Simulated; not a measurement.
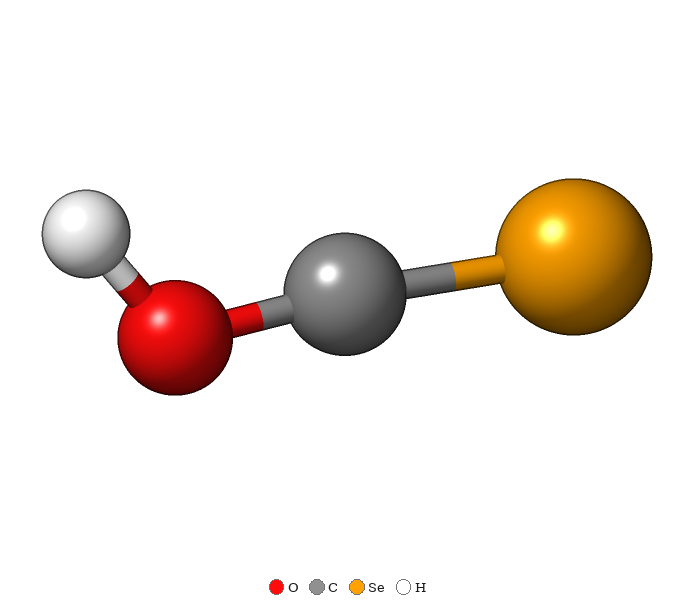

The species has charge +1 and is a spin singlet. Computed geometry: PBE0-D4/def2-TZVP optimisation. No frequency run is at hand to confirm it as a minimum.

Description:

It has 4 atoms: 1 carbon, 1 hydrogen, 1 oxygen and 1 selenium (CHOSe⁺). As SMILES it reads `[OH+]=C=[Se]`. All atoms lie on one plane. Coordination: 1 O bent; 1 C linear.

Time and hardware: the PBE0-D4/def2-TZVP relaxation behind this (4 atoms in its input) took 12 s (wall time) on 2 threads of Arm Neoverse V1. The host was shared, so the time is rough. The program was a development build.
